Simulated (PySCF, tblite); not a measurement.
# C4H11B2BrO: geometry, infrared bands and NMR shifts

Wanted: the infrared bands and NMR shifts of C4H11B2BrO (`CB(OBBr)C(C)C`), by calculation.

Computed with tblite 0.8.0 and PySCF 2.14.0, with density-fitted response routines of our own, on a single molecule in the gas phase. Atoms count from 0, in the outputs and in this text.

### Step 1. The starting structure

19 atoms, charge 0, multiplicity 1; geometry from: force field or distance geometry start.

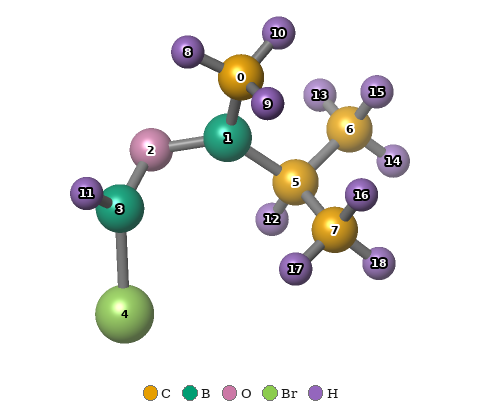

As it starts; carbon amber, boron teal, oxygen pink, bromine green, hydrogen purple, atoms numbered; sticks join atoms by distance.

### Step 2. Optimising the geometry with GFN2-xTB

The job: settings as JSON, then the geometry in Å.

```
{"job": {"kind": "relax", "xc": "GFN2-xTB", "basis": "xTB"}, "charge": 0, "multiplicity": 1}
C      0.107600     1.962700     0.001800
B      0.599700     0.493000     0.324000
O      2.010500     0.272100     0.730800
B      2.734500     0.005500    -0.518300
Br     3.041100    -1.893000    -1.089700
C     -0.422000    -0.756700     0.327100
C     -1.531400    -0.557200     1.357800
C     -0.993800    -0.978700    -1.064300
H      0.950700     2.674700     0.085900
H     -0.307600     2.000200    -1.025800
H     -0.695700     2.262100     0.717900
H      3.232000     0.881200    -1.109100
H      0.153100    -1.662400     0.624800
H     -1.095700    -0.398300     2.369800
H     -2.174400    -1.459400     1.406100
H     -2.175500     0.309500     1.109400
H     -1.618300    -0.114300    -1.384400
H     -0.186000    -1.142100    -1.808200
H     -1.638700    -1.889600    -1.063200
```

Command:

```sh
$ OMP_NUM_THREADS=1 python probes_run.py task.json out
```

This one command runs all jobs of the session in turn.

The program printed:

```text
step      E/eV     max force
  0    -676.57259    4.565
  1    -677.07527    2.990
  2    -677.30827    3.136
  3    -677.41023    0.918
  4    -677.45609    0.583
  5    -677.47364    0.450
  6    -677.49102    0.483
  7    -677.51948    0.483
  8    -677.54121    0.402
  9    -677.56085    0.412
 10    -677.58481    0.487
 11    -677.61861    0.648
 12    -677.65618    0.659
 13    -677.69059    0.496
 14    -677.71390    0.376
 15    -677.73161    0.409
 16    -677.75280    0.385
 17    -677.76688    0.289
 18    -677.77558    0.241
 19    -677.78304    0.203
 20    -677.79084    0.345
 21    -677.79883    0.324
 22    -677.80746    0.247
 23    -677.81604    0.181
 24    -677.82073    0.170
 25    -677.82665    0.156
 26    -677.83072    0.176
 27    -677.83435    0.162
 28    -677.83768    0.152
 29    -677.84193    0.150
 30    -677.84744    0.198
 31    -677.85442    0.212
 32    -677.86302    0.231
 33    -677.87456    0.284
 34    -677.88930    0.295
 35    -677.89718    0.542
 36    -677.91430    0.272
 37    -677.92553    0.248
 38    -677.94778    0.261
 39    -677.95745    0.288
 40    -677.97781    0.279
 41    -677.99003    0.286
 42    -677.99595    0.354
 43    -678.00774    0.292
 44    -678.01432    0.185
 45    -678.02140    0.158
 46    -678.02809    0.214
 47    -678.03920    0.288
 48    -678.05210    0.266
 49    -678.06507    0.288
 50    -678.07694    0.299
 51    -678.08986    0.315
 52    -678.10228    0.330
 53    -678.11385    0.245
 54    -678.12432    0.321
 55    -678.13947    0.356
 56    -678.15142    0.288
 57    -678.16691    0.255
 58    -678.17631    0.225
 59    -678.18554    0.220
 60    -678.19765    0.294
 61    -678.20837    0.397
 62    -678.22474    0.321
 63    -678.23638    0.269
 64    -678.24630    0.203
 65    -678.25079    0.157
 66    -678.25566    0.116
 67    -678.25761    0.121
 68    -678.25918    0.106
 69    -678.26118    0.096
 70    -678.26388    0.117
 71    -678.26725    0.130
 72    -678.27104    0.174
 73    -678.27524    0.163
 74    -678.27946    0.162
 75    -678.28375    0.159
 76    -678.28761    0.129
 77    -678.29141    0.137
 78    -678.29485    0.113
 79    -678.29788    0.124
 80    -678.30037    0.121
 81    -678.30309    0.117
 82    -678.30487    0.085
 83    -678.30585    0.063
 84    -678.30660    0.070
 85    -678.30788    0.078
 86    -678.30965    0.101
 87    -678.31187    0.109
 88    -678.31420    0.119
 89    -678.31617    0.115
 90    -678.31748    0.075
 91    -678.31862    0.129
 92    -678.31968    0.062
 93    -678.32071    0.053
 94    -678.32150    0.046
 95    -678.32203    0.052
 96    -678.32302    0.050
 97    -678.32371    0.060
 98    -678.32435    0.065
 99    -678.32501    0.066
100    -678.32592    0.060
101    -678.32689    0.060
102    -678.32756    0.043
103    -678.32791    0.040
104    -678.32811    0.039
105    -678.32826    0.027
106    -678.32836    0.018
107    -678.32843    0.019
108    -678.32850    0.016
109    -678.32857    0.014
110    -678.32862    0.015
111    -678.32866    0.016
112    -678.32871    0.016
113    -678.32878    0.019
114    -678.32891    0.023
115    -678.32909    0.029
116    -678.32929    0.032
117    -678.32948    0.028
118    -678.32966    0.023
119    -678.32982    0.021
120    -678.32993    0.017
121    -678.33000    0.014
122    -678.33005    0.013
123    -678.33009    0.015
124    -678.33016    0.017
125    -678.33023    0.015
126    -678.33030    0.018
127    -678.33035    0.018
128    -678.33042    0.017
129    -678.33050    0.021
130    -678.33060    0.026
131    -678.33073    0.029
132    -678.33086    0.024
133    -678.33097    0.023
134    -678.33106    0.019
135    -678.33114    0.016
136    -678.33120    0.013
137    -678.33123    0.016
138    -678.33126    0.014
139    -678.33129    0.016
140    -678.33132    0.012
141    -678.33135    0.015
142    -678.33139    0.018
143    -678.33142    0.019
144    -678.33147    0.019
145    -678.33155    0.021
146    -678.33168    0.031
147    -678.33186    0.035
148    -678.33210    0.042
149    -678.33241    0.041
150    -678.33283    0.041
151    -678.33327    0.068
152    -678.33299    0.101
153    -678.33393    0.050
154    -678.33411    0.048
155    -678.33436    0.047
156    -678.33449    0.024
157    -678.33466    0.036
158    -678.33482    0.021
159    -678.33492    0.022
160    -678.33502    0.018
161    -678.33510    0.019
162    -678.33519    0.019
163    -678.33526    0.029
164    -678.33534    0.022
165    -678.33542    0.021
166    -678.33552    0.020
167    -678.33558    0.015
168    -678.33562    0.023
169    -678.33565    0.013
170    -678.33568    0.010
171    -678.33573    0.013
172    -678.33576    0.013
173    -678.33581    0.015
174    -678.33586    0.017
175    -678.33592    0.025
176    -678.33598    0.020
177    -678.33604    0.036
178    -678.33610    0.021
179    -678.33615    0.014
180    -678.33619    0.008
```

Along the way: (not every step is listed)

```tsv
step	energy from step 0 (eV)	largest force (eV/Å)
0	0.0000	4.5646
1	-0.5027	2.9901
2	-0.7357	3.1361
3	-0.8376	0.9177
4	-0.8835	0.5831
5	-0.9011	0.4496
6	-0.9184	0.4832
7	-0.9469	0.4828
8	-0.9686	0.4024
24	-1.2481	0.1704
40	-1.4052	0.2786
56	-1.5788	0.2884
72	-1.6984	0.1741
88	-1.7416	0.1190
104	-1.7555	0.0388
120	-1.7573	0.0166
136	-1.7586	0.0135
152	-1.7604	0.1012
168	-1.7630	0.0233
175	-1.7633	0.0251
176	-1.7634	0.0204
177	-1.7635	0.0361
178	-1.7635	0.0210
179	-1.7636	0.0144
180	-1.7636	0.0081
```

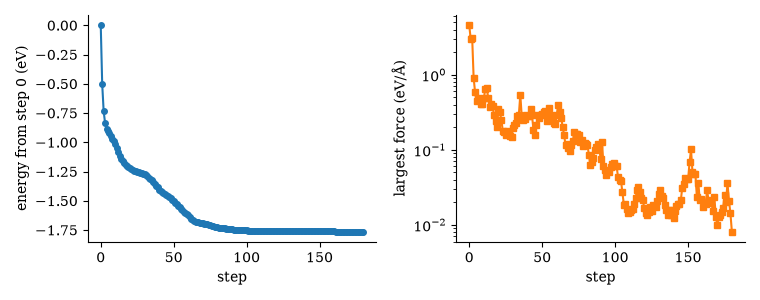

Energy and force, step by step.

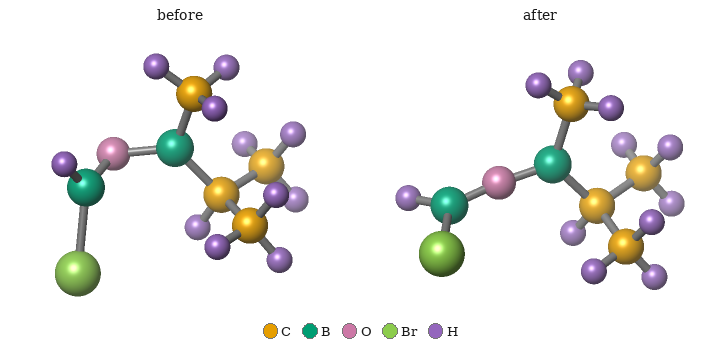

The geometry before (left) and after (right).

Distances of close pairs at the start and the end, largest changes first:

```tsv
bond	before (Å)	after (Å)	change (Å)
O2–B3	1.468	1.290	-0.179
B1–O2	1.485	1.319	-0.165
B3–Br4	2.006	1.904	-0.102
C0–H10	1.117	1.088	-0.029
C7–H18	1.116	1.088	-0.028
C6–H13	1.113	1.088	-0.026
C7–H16	1.113	1.088	-0.025
C7–H17	1.110	1.088	-0.022
```

The next job starts from the end point, and lists it.

### Step 3. Infrared spectrum with GFN2-xTB

The job: settings as JSON, then the geometry in Å.

```
{"job": {"kind": "ir", "xc": "GFN2-xTB", "basis": "xTB"}, "charge": 0, "multiplicity": 1}
C      0.029083     2.001544     0.050522
B      0.530266     0.494384     0.096526
O      1.799664     0.221279    -0.137934
B      2.987433    -0.110962    -0.514397
Br     3.287863    -0.520909    -2.349754
C     -0.461735    -0.740035     0.385664
C     -1.609706    -0.410696     1.342384
C     -1.031756    -1.235965    -0.954570
H      0.787005     2.685572    -0.324118
H     -0.853778     2.104235    -0.575903
H     -0.257161     2.338830     1.044820
H      3.898539    -0.174891     0.226958
H      0.107587    -1.570894     0.821006
H     -1.225767    -0.077786     2.303991
H     -2.228824    -1.290372     1.507820
H     -2.237637     0.375126     0.930507
H     -1.636692    -0.460876    -1.420338
H     -0.234680    -1.507413    -1.643537
H     -1.659507    -2.110921    -0.797107
```

The program printed:

```text
mode    cm-1     km/mol
  1      22.1      0.69
  2      41.8      2.64
  3      65.6      1.96
  4      90.9      1.32
  5     145.8      4.59
  6     167.7      1.51
  7     192.6      0.67
  8     218.7      0.10
  9     240.0      0.06
 10     288.7      1.57
 11     349.8      5.84
 12     405.2      3.39
 13     453.7      6.53
 14     486.3     14.61
 15     624.1     13.82
 16     653.9     18.08
 17     715.3     88.60
 18     846.0     12.66
 19     853.3     70.04
 20     934.9      6.25
 21     946.1      6.31
 22     991.9      1.53
 23    1018.0     72.65
 24    1048.5    170.33
 25    1115.1     45.69
 26    1120.7     17.47
 27    1181.4     27.42
 28    1186.7      9.58
 29    1284.5      3.20
 30    1321.6      1.71
 31    1382.6     38.71
 32    1405.8      1.31
 33    1420.0      0.49
 34    1483.4     15.69
 35    1485.8     14.62
 36    1498.9      0.91
 37    1502.9      5.77
 38    1510.2      1.58
 39    1510.4      4.61
 40    1559.2    670.43
 41    2582.2    113.43
 42    2913.3     54.79
 43    3017.3      5.75
 44    3021.6     74.71
 45    3022.9     21.41
 46    3027.2     27.30
 47    3033.0      9.63
 48    3034.7     47.84
 49    3035.1     40.40
 50    3040.1     11.55
 51    3043.7     49.84
```

The strongest bands and the atoms that carry them (share of the mass-weighted mode):

```tsv
cm⁻¹	km/mol	atoms
715	88.6	H11 67 %, B3 30 %
853	70.0	H10 27 %, H9 26 %, B1 21 %, C0 17 %
1018	72.7	B1 19 %, H12 17 %, H14 11 %
1048	170.3	H11 68 %, B1 13 %
1559	670.4	O2 56 %, B3 25 %, B1 15 %
2582	113.4	H11 92 %
2913	54.8	H12 93 %
3022	74.7	H14 47 %, H18 21 %, H10 15 %
```

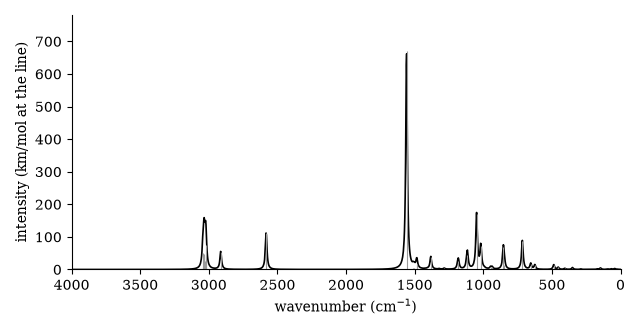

The infrared spectrum from these modes, unscaled. Lines are broadened to a width of 14 cm⁻¹ (Lorentzian).

### Step 4. Nuclear shieldings: PBE0/pcSseg-1

Same as in step 3 but for these lines:

```diff
@@ -1,2 +1,2 @@
-{"job": {"kind": "ir", "xc": "GFN2-xTB", "basis": "xTB"}, "charge": 0, "multiplicity": 1}
+{"job": {"kind": "nmr", "xc": "PBE0", "basis": "pcSseg-1"}, "charge": 0, "multiplicity": 1}
 C      0.029083     2.001544     0.050522
```

Level: GIAO PBE0/pcSseg-1 NMR shielding, non-relativistic, gas phase.

The program printed:

```text
coarse grid: 70784 points
cycle   1  E = -2857.2001245915  dE = -3.730e-01  |g| = 9.758e-01  |ddm| = 3.718e+00
cycle   2  E = -2857.0878705380  dE =  1.123e-01  |g| = 1.105e+00  |ddm| = 1.092e+00
cycle   3  E = -2857.2992697349  dE = -2.114e-01  |g| = 2.769e-01  |ddm| = 7.993e-01
cycle   4  E = -2857.3118254131  dE = -1.256e-02  |g| = 6.912e-02  |ddm| = 1.862e-01
cycle   5  E = -2857.3128709102  dE = -1.045e-03  |g| = 1.650e-02  |ddm| = 6.064e-02
cycle   6  E = -2857.3129278572  dE = -5.695e-05  |g| = 3.347e-03  |ddm| = 1.428e-02
cycle   7  E = -2857.3129300129  dE = -2.156e-06  |g| = 9.702e-04  |ddm| = 3.786e-03
final grid: 150624 points
cycle   8  E = -2857.3129123588  dE =  3.069e-08  |g| = 1.203e-03  |ddm| = 2.656e-03
cycle   9  E = -2857.3129121734  dE =  1.853e-07  |g| = 1.504e-03  |ddm| = 2.367e-03
cycle  10  E = -2857.3129127201  dE = -5.467e-07  |g| = 9.177e-05  |ddm| = 1.281e-03
cycle  11  E = -2857.3129127217  dE = -1.596e-09  |g| = 2.405e-05  |ddm| = 7.394e-05
cycle  12  E = -2857.3129127218  dE = -1.064e-10  |g| = 4.698e-06  |ddm| = 1.628e-05
converged SCF energy = -2857.3129127218

GIAO shielding tensors (ppm)
atom      isotropic    diamagn.    paramagn.     s11        s22        s33       span
  0 C      182.215     254.213     -71.998    170.677    182.227    193.741     23.063
  1 B       49.584     194.357    -144.774    -12.121     62.401     98.471    110.593
  2 O       27.558     391.034    -363.476    -53.952     39.256     97.369    151.321
  3 B       66.157     193.910    -127.753     35.860     62.073    100.537     64.677
  4 Br    2289.231    3125.640    -836.408   1757.400   2390.020   2720.275    962.875
  5 C      158.911     251.297     -92.386    151.906    156.524    168.303     16.397
  6 C      165.906     247.722     -81.816    153.257    159.091    185.370     32.113
  7 C      167.701     248.886     -81.186    152.832    163.099    187.171     34.340
  8 H       31.434      30.410       1.024     26.868     29.943     37.491     10.624
  9 H       30.930      32.060      -1.130     27.048     30.224     35.519      8.471
 10 H       31.064      30.835       0.228     26.406     29.895     36.891     10.485
 11 H       25.814      28.272      -2.458     22.171     24.157     31.113      8.943
 12 H       30.678      33.999      -3.321     26.611     30.134     35.290      8.679
 13 H       30.551      30.817      -0.266     26.252     28.042     37.358     11.106
 14 H       30.659      30.137       0.522     26.273     28.328     37.376     11.102
 15 H       30.760      31.586      -0.826     27.119     29.913     35.248      8.129
 16 H       30.994      31.920      -0.925     27.723     29.346     35.914      8.191
 17 H       30.402      31.630      -1.228     24.413     29.710     37.083     12.670
 18 H       30.554      30.579      -0.025     26.571     27.923     37.167     10.596
```

It took 51 s on 1 thread of Arm Neoverse V2, shared host; peak memory 1.1 GiB.

The references, computed at this level on geometries of the same kind, shield at (ppm): ¹H TMS 31.72, ¹³C TMS 186.9, ¹⁷O H2O 336.1, ¹¹B BF3·OEt2 100.1, ⁷⁹Br HBr 2622. Their shielding less the atom's gives the shift. The references are single molecules in the gas phase, so shifts against H2O, NH3, PH3, H3PO4 or CFCl3 are not on the usual liquid scales and can be off by tens of ppm. Atoms listed in one row are averaged.

```tsv
atoms	environment	σ (ppm)	δ (ppm)	δ scaled to CDCl3
C5	sp3 CH bonded to B	158.9	28.0	25.4
C6, C7	methyl carbon	166.8	20.1	17.7
C0	methyl carbon bonded to B	182.2	4.7	2.7
H11	hydrogen on a boron bonded to Br, O	25.81	5.90	–
H13, H14, H15, H16, H17, H18	hydrogen on a methyl carbon	30.65	1.06	1.11
H12	hydrogen on an sp3 CH bonded to B	30.68	1.04	1.08
H8, H9, H10	hydrogen on a methyl carbon bonded to B	31.14	0.57	0.65
B1	boron bonded to 2 C, O	49.6	50.5	–
B3	boron bonded to Br, O, H	66.2	33.9	–
O2	oxygen bonded to 2 B	27.6	308.5	–
Br4	bromine bonded to B	2289	333	–
```

The scaled column applies a straight-line fit of computed shieldings to shifts measured in CDCl3, with any fitted terms for Cl, Br or S neighbours (root-mean-square error 0.16 ppm for H, 1.9 ppm for C).

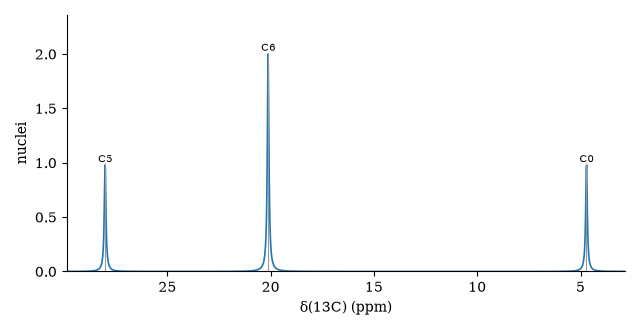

¹³C lines at the computed shifts, without couplings. Lines are broadened to a width of 0.09 ppm (Lorentzian).

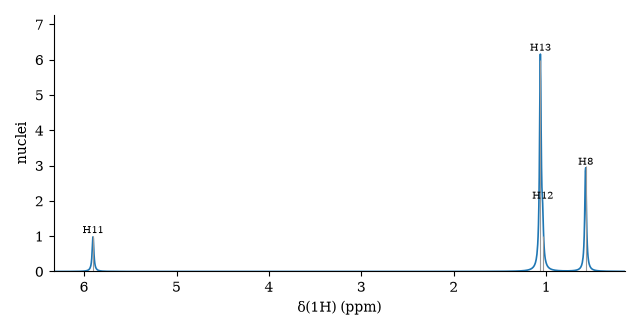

¹H lines at the computed shifts, without couplings. Lines are broadened to a width of 0.02 ppm (Lorentzian).

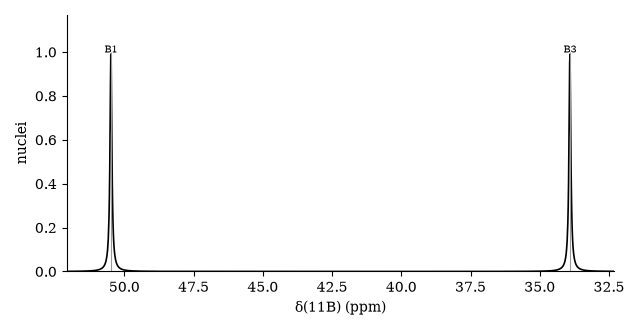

¹¹B lines at the computed shifts, without couplings. Lines are broadened to a width of 0.08 ppm (Lorentzian).

Charges from the same density, by scheme (e):

```tsv
atoms	Mulliken	IAO	Hirshfeld	ESP fit
C0	-0.52	-0.59	-0.20	-0.66
B1	0.59	0.43	0.25	0.35
O2	-0.34	-0.31	-0.16	-0.10
B3	0.33	0.15	0.18	0.10
Br4	-0.26	-0.06	-0.09	-0.13
C5	-0.54	-0.24	-0.09	0.28
C6, C7	-0.24	-0.41	-0.12	-0.46
```

ESP fit charges:

C0 -0.66; B1 0.35; O2 -0.10; B3 0.10; Br4 -0.13; C5 0.28; C6 -0.57; C7 -0.36; H8 0.17; H9 0.16; H10 0.17; H11 -0.03; H12 -0.03; H13 0.12; H14 0.14; H15 0.14; H16 0.09; H17 0.06; H18 0.10

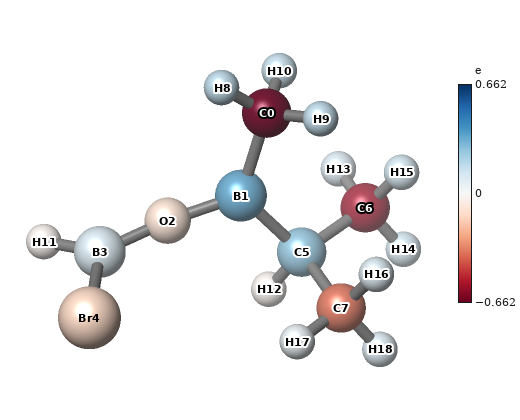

ESP fit charges, as colours on the atoms.

Mayer bond orders: C0–B1 1.04, B1–O2 1.09, O2–B3 1.25, B3–Br4 1.09, B1–C5 0.91, C5–C6 1.04, C5–C7 1.03.

The fields below are evaluated on a grid from the run's orbitals.

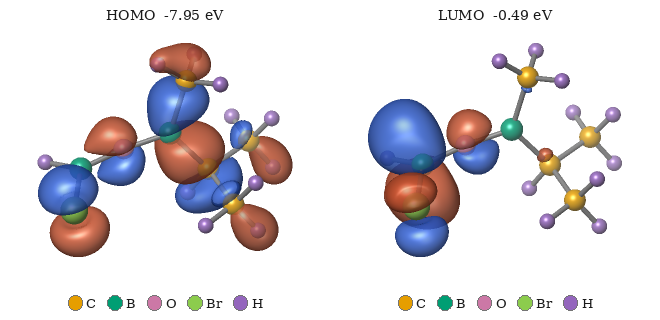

Frontier orbitals at PBE0/pcSseg-1; each surface holds 70 % of the orbital's density, blue and red mark the sign.

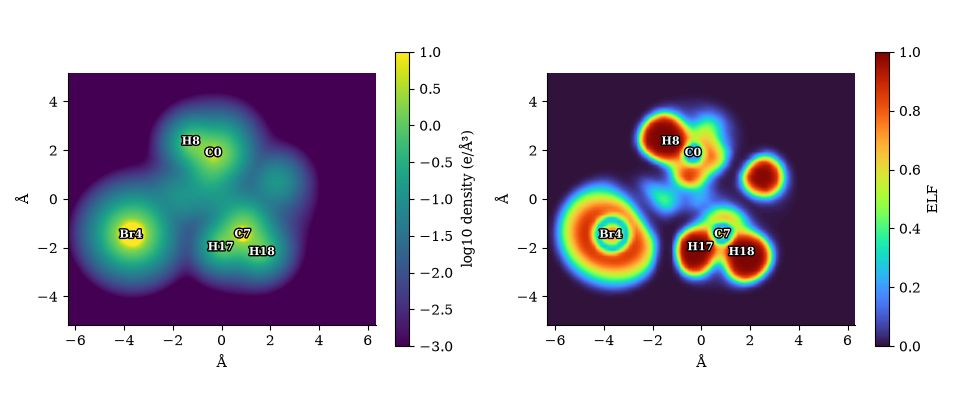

Density (left) and ELF (right) in a plane through or near 6 of the atoms.

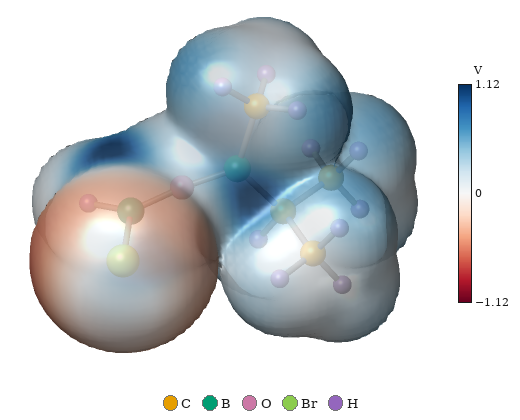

The potential that a unit positive charge feels on the 0.002 e/bohr³ surface, from -0.56 V near Br4 to 1.12 V near B1.

### Step 5. What came out

| quantity | value |
| --- | --- |
| strongest single infrared mode (GFN2-xTB) | 1559 cm⁻¹, 670 km/mol |
| zero-point energy (GFN2-xTB) | 95.1 kcal/mol |
| ¹³C shifts against TMS (PBE0/pcSseg-1, means over atoms taken as alike) | 28.0, 20.1, 4.7 ppm |
| ¹H shifts against TMS (PBE0/pcSseg-1, means over atoms taken as alike) | 5.90, 1.06, 1.04, 0.57 ppm |
| ¹¹B shifts against BF3·OEt2 (PBE0/pcSseg-1) | 50.5, 33.9 ppm |
| ¹⁷O shifts against H2O (PBE0/pcSseg-1) | 308.5 ppm |
| ⁷⁹Br shifts against HBr (PBE0/pcSseg-1) | 333 ppm |
| surface potential, least and greatest | -0.56 V and 1.12 V |

In words: The optimisation took 180 steps and gained 1.764 eV; among the close pairs (by a distance rule), O2–B3 changed most, from 1.468 to 1.290 Å. All 51 modes are real, so the xTB geometry is a minimum. The strongest single mode, at 1559 cm⁻¹, moves mainly O2. Unscaled tight-binding wavenumbers are off by several per cent, some by more. Its intensities can rank the bands wrongly. At PBE0/pcSseg-1: The largest span, 963 ppm, is at Br4, where the paramagnetic term is -836 ppm. At PBE0/pcSseg-1, counted by nearest atom on the grid, the HOMO lies on C5 20 %; Br4 16 %, the LUMO on B3 50 %; H11 16 %. Spin-orbit coupling is left out, which matters for shieldings and couplings at and beside the heavy atoms.
